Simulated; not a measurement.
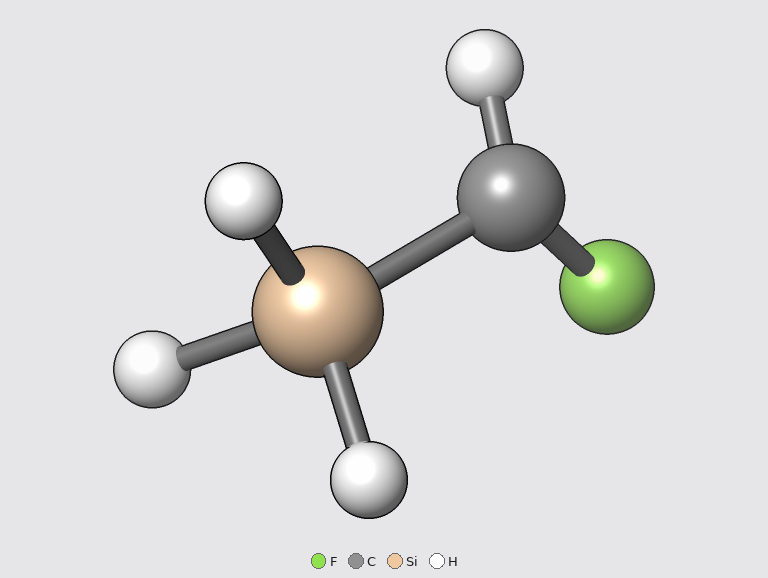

Starting geometry of the run.

Input file:

```yaml
crystal:
  periodic: [false, false, false]
  atoms:
    - {symbol: F, position_ang: [-0.396580, -1.948320, 0.871960]}
    - {symbol: C, position_ang: [-0.449510, -1.044720, -0.276410]}
    - {symbol: Si, position_ang: [0.330090, 0.577510, -0.002640]}
    - {symbol: H, position_ang: [-1.529770, -0.996050, -0.509950]}
    - {symbol: H, position_ang: [0.196830, 1.314130, -1.299070]}
    - {symbol: H, position_ang: [0.054290, 1.697240, 0.985340]}
    - {symbol: H, position_ang: [1.794660, 0.400210, 0.230760]}
basis:
  gaussian: {orbitals: def2-TZVPD}
total_charge: -1
hamiltonian: {xc: pbe0, dispersion: d4}
relax: {f_tol: 0.005, max_steps: 200}
```

It was started with:

```sh
dft run in.yaml --threads 2 --pin off --events-out ev --progress --plain --max-ram 4352MiB
```

Result (its end):

```
871 factors; their error is unknown
mean field -11689.83355579 eV, -429.5934595216 hartree, gradient 5.7e-5 eV, S^2 0.000000; 1 other end points of the search recorded, 0 dependent functions left out
the calculation of the forces begins
reference -11689.83359523 eV, -429.5934609708 hartree; 17, 17 occupied and 139, 139 virtual orbitals, 871 factors
Total energy: -11689.94025936 eV, -429.5973808053 hartree
Atom 0 at    -0.437947    -1.905449     0.919663 Å, force    -0.000069    -0.000667    -0.001267 eV/Å
Atom 1 at    -0.464307    -1.034804    -0.231251 Å, force     0.000908    -0.001442     0.002884 eV/Å
Atom 2 at     0.352426     0.559575    -0.023379 Å, force     0.000086    -0.001149    -0.002557 eV/Å
Atom 3 at    -1.501039    -1.001935    -0.587136 Å, force    -0.000851     0.000756    -0.000687 eV/Å
Atom 4 at     0.162182     1.312730    -1.313721 Å, force    -0.000097     0.000505     0.000732 eV/Å
Atom 5 at     0.046142     1.637965     1.043469 Å, force    -0.000448     0.002086     0.000634 eV/Å
Atom 6 at     1.842553     0.431919     0.192345 Å, force     0.000472    -0.000089     0.000261 eV/Å
Dipole moment:    -0.079883     0.127374     0.167264 e Å
```

Run time: the PBE0-D4/def2-TZVPD relaxation behind this (7 atoms in its input) took 27 s of wall time on 2 threads of Arm Neoverse V1. The host was shared with other jobs. The program was a development build.
